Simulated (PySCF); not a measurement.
**Run report: C8H7ClO, NMR shielding calculation**

System: C8H7ClO.
Method: GIAO WP04/6-31G* NMR shielding, non-relativistic, gas phase (PySCF 2.14.0).

The geometry comes from this level: GFN2-xTB. Figures and captions count atoms from 1; the log counts them from 0 in places.

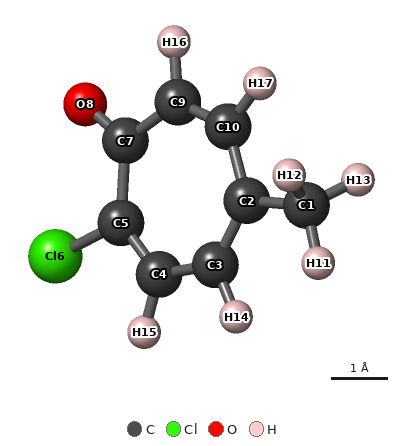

The structure (ball-and-stick view, seen at a tilt; atoms are numbered from 1 in the order of the input).

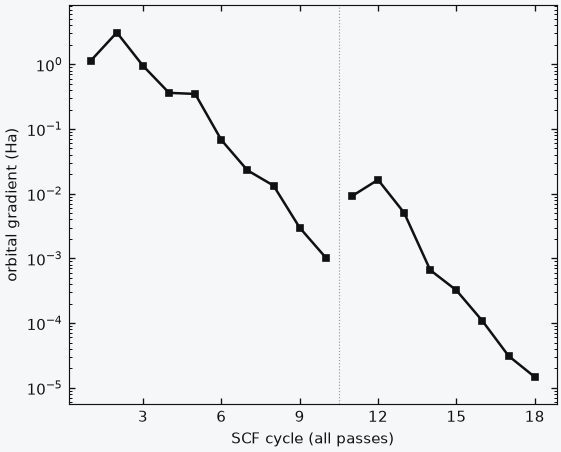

Convergence of the self-consistent field: orbital gradient against the SCF cycle. The dotted line marks the change from a coarse to the final integration grid. The first 10 cycles use a coarse grid, the final grid takes over at cycle 11, and the field converges after 18 cycles in all.

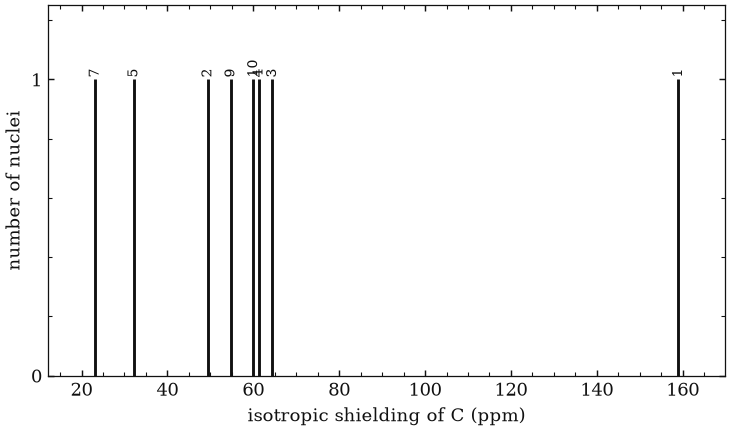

Isotropic shieldings of the carbon nuclei in this fixed geometry, labelled by atom number; shielding grows to the right, so chemical shift grows to the left. The least shielded is C7 (23.1 ppm), the most shielded C1 (158.9 ppm).

These pictures come from the run below.

## Input
```
{"job": {"xc": "WP04", "basis": "6-31G*", "kind": "nmr", "pop": false}, "charge": 0, "multiplicity": 1}
C     -2.477549    -0.474960     0.272134
C     -1.005814    -0.231385     0.112978
C     -0.150867    -1.294565     0.112153
C      1.254134    -1.317741    -0.021189
C      2.137586    -0.298298    -0.182288
Cl     3.803374    -0.723555    -0.308083
C      1.929378     1.154974    -0.272093
O      2.881858     1.906317    -0.419869
C      0.584068     1.704835    -0.185271
C     -0.630685     1.135312    -0.026972
H     -2.699762    -1.533393     0.372855
H     -3.017129    -0.086487    -0.590947
H     -2.850441     0.044381     1.154283
H     -0.598875    -2.273430     0.230090
H      1.692438    -2.307954     0.010621
H      0.611363     2.785708    -0.268844
H     -1.470077     1.822270     0.000532
```

The first line tells a small driver script what to run in PySCF; the rest is the geometry in Å.

Command:
```bash
OMP_NUM_THREADS=1 python <driver script> task.json out
```

## What the program printed
```
coarse grid: 15744 points
cycle   1  E = -857.4829463165  dE =  1.663e+00  |g| = 1.133e+00  |ddm| = 4.658e+00
cycle   2  E = -853.9643601038  dE =  3.519e+00  |g| = 3.101e+00  |ddm| = 3.868e+00
cycle   3  E = -857.4822113185  dE = -3.518e+00  |g| = 9.506e-01  |ddm| = 3.729e+00
cycle   4  E = -857.7359345885  dE = -2.537e-01  |g| = 3.620e-01  |ddm| = 1.280e+00
cycle   5  E = -857.7311028637  dE =  4.832e-03  |g| = 3.482e-01  |ddm| = 7.287e-01
cycle   6  E = -857.7687147700  dE = -3.761e-02  |g| = 6.774e-02  |ddm| = 4.468e-01
cycle   7  E = -857.7697684070  dE = -1.054e-03  |g| = 2.299e-02  |ddm| = 9.208e-02
cycle   8  E = -857.7698506779  dE = -8.227e-05  |g| = 1.332e-02  |ddm| = 3.729e-02
cycle   9  E = -857.7699045828  dE = -5.390e-05  |g| = 2.984e-03  |ddm| = 1.787e-02
cycle  10  E = -857.7699069551  dE = -2.372e-06  |g| = 1.027e-03  |ddm| = 3.732e-03
final grid: 150224 points
cycle  11  E = -857.6490779126  dE = -4.720e-05  |g| = 9.158e-03  |ddm| = 4.721e-02
cycle  12  E = -857.6490327363  dE =  4.518e-05  |g| = 1.641e-02  |ddm| = 2.720e-02
cycle  13  E = -857.6490953011  dE = -6.256e-05  |g| = 5.064e-03  |ddm| = 2.140e-02
cycle  14  E = -857.6491009683  dE = -5.667e-06  |g| = 6.584e-04  |ddm| = 5.734e-03
cycle  15  E = -857.6491010620  dE = -9.371e-08  |g| = 3.211e-04  |ddm| = 1.135e-03
cycle  16  E = -857.6491010911  dE = -2.906e-08  |g| = 1.075e-04  |ddm| = 4.877e-04
cycle  17  E = -857.6491010945  dE = -3.468e-09  |g| = 3.099e-05  |ddm| = 1.607e-04
cycle  18  E = -857.6491010947  dE = -1.942e-10  |g| = 1.469e-05  |ddm| = 4.562e-05
converged SCF energy = -857.6491010947

GIAO shielding tensors (ppm)
atom      isotropic    diamagn.    paramagn.     s11        s22        s33       span
  0 C      158.944     253.627     -94.683    137.893    155.901    183.039     45.146
  1 C       49.356     251.172    -201.816    -39.946     28.239    159.774    199.720
  2 C       64.430     261.567    -197.137    -26.826     71.518    148.599    175.425
  3 C       61.264     259.408    -198.144    -33.743     68.485    149.051    182.794
  4 C       32.148     259.307    -227.159    -32.006     31.976     96.475    128.481
  5 Cl     667.200    1146.696    -479.496    490.408    615.427    895.764    405.356
  6 C       23.126     248.643    -225.516    -52.185     17.817    103.747    155.932
  7 O     -188.924     396.856    -585.780   -643.492   -239.316    316.035    959.527
  8 C       54.731     258.669    -203.938    -26.118     50.724    139.587    165.706
  9 C       60.018     262.168    -202.150    -40.345     64.310    156.090    196.435
 10 H       30.873      30.340       0.533     26.623     30.919     35.077      8.454
 11 H       30.280      30.324      -0.044     26.646     29.323     34.871      8.225
 12 H       30.279      30.325      -0.047     26.648     29.317     34.871      8.223
 13 H       26.271      32.039      -5.768     22.329     25.205     31.280      8.950
 14 H       25.578      29.302      -3.724     20.622     23.965     32.146     11.524
 15 H       25.818      30.083      -4.265     22.494     24.468     30.493      7.999
 16 H       25.976      32.053      -6.077     22.152     24.067     31.708      9.556
```

## Key numbers

| quantity | value |
| --- | --- |
| outcome | converged |
| total energy | −857.649101 hartree |
| HOMO | −7.80 eV |
| LUMO | −4.20 eV |
| dipole moment | 5.97 D |
| isotropic shielding, C | 23.1 to 158.9 ppm |
| isotropic shielding, Cl | 667.2 ppm |
| isotropic shielding, O | −188.9 ppm |
| isotropic shielding, H | 25.6 to 30.9 ppm |
| hardware | 1 CPU thread, shared host |
| wall time | 46 s |
| peak memory | 0.81 GiB |

Hardware: one thread of Arm Neoverse N1. The machine was shared with other jobs.
